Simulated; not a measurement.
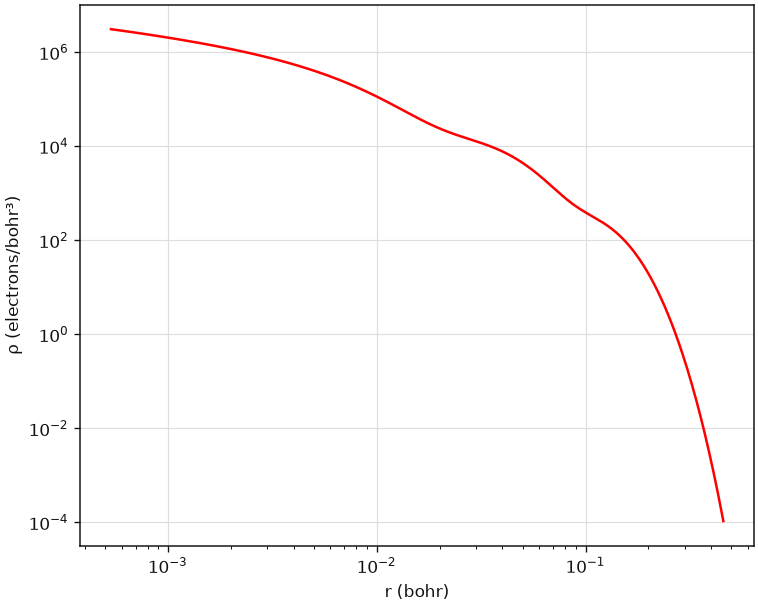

The plutonium ion Pu⁸⁰⁺; electrons: [Ne] 3s2 3p2 (3p1/2: 2). The calculation used the in-house radial solver at this level: Dirac Kohn-Sham, PBE, spin-unpolarised, spherical densities, finite nucleus.

The plot shows the electron density ρ(r) on a logarithmic scale.

> Read the plot.

The density falls from 3.1×10⁶ electrons/bohr³ at the inner end (r = 0.00053 bohr) to 0.001 at r = 0.413 bohr, a common measure of the size of an atom or ion. The steps in the slope mark the shells; the radial density has its minima at 0.019 bohr.

Time and hardware: the run behind this took 0.05 s (wall time) on one thread (processor not recorded).
